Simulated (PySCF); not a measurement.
Molecule: C₇H₉NO, SMILES CC1=C(C#N)CCCO1.

Vertical TDDFT excitations, PBE0/def2-SVPD in PySCF 2.14.0, at a GFN2-xTB geometry (no frequency check), gas phase.

**Where does it absorb, and how strongly?**

The lowest singlet lies at 5.71 eV (217 nm, f = 0.272); the brightest of the first 6 is S1 at 5.71 eV (217 nm), f = 0.272, mainly HOMO → LUMO (92 %). No singlet lies below 3.1 eV (beyond 400 nm), so at this level no vertical transition falls in the visible.


```tsv
state	E (eV)	λ (nm)	f	main character
S1	5.71	217	0.272	HOMO → LUMO (92 %)
S2	6.22	199	0.022	HOMO → LUMO+1 (64 %)
S3	6.32	196	0.025	HOMO → LUMO+1 (27 %)
S4	6.83	182	0.002	HOMO−1 → LUMO (93 %)
S5	6.97	178	0.011	HOMO → LUMO+3 (56 %)
S6	7.13	174	0.003	HOMO → LUMO+4 (80 %)
```

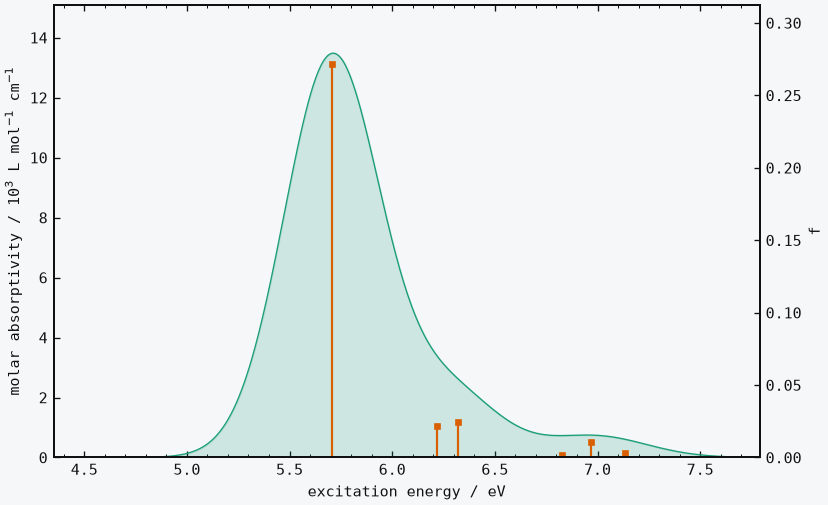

Only the first 6 singlet excitations are included; each is broadened by a Gaussian of 1/e half-width 0.33 eV. Sticks give oscillator strengths (right axis).

Note: states above the negative HOMO energy depend on the basis; the tight-binding geometry is rougher than a DFT one and adds to the error; one conformer of a flexible molecule; core orbitals are frozen in the response.

Time and hardware: the TDDFT PBE0/def2-SVPD run behind this (18 atoms in its input) took 60 s of wall time on one thread of Arm Neoverse V1, with a peak memory of 1 GiB. The host was shared with other jobs.
